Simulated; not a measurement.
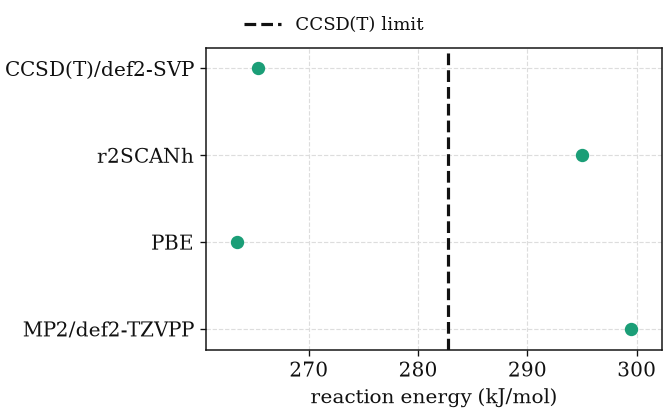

Electronic reaction energy of C₃H₁₁NSi (C[SiH2]N(C)C) → C₂H₇N (CNC) + CH₄Si (C[SiH]) [singlet] (SMILES in brackets) at several levels (functionals in def2-TZVPP unless a basis is named), isolated molecules at PBE0-D4 triple-zeta geometries, minima by their frequencies, no zero-point or thermal terms. The line is frozen-core CCSD(T) at the basis limit (MP2 extrapolated from triple and quadruple zeta, plus CCSD(T) less MP2 in a smaller set). The distance of CCSD(T)/def2-SVP and MP2/def2-TZVPP to the limit includes basis error. The limit lies 5.2 kJ/mol from CCSD(T)/def2-TZVPP, so the line itself is uncertain by a part of that.

Which level comes closest to the line (CCSD(T) limit), and which misses most?

Answer. Closest r2SCANh (295.0 kJ/mol), against 282.7 kJ/mol; farthest PBE (263.4 kJ/mol).

What range do the values span, the line included?

Answer. From 263.4 kJ/mol (PBE) to 299.5 kJ/mol (MP2/def2-TZVPP).

Note: one conformer of each flexible molecule.
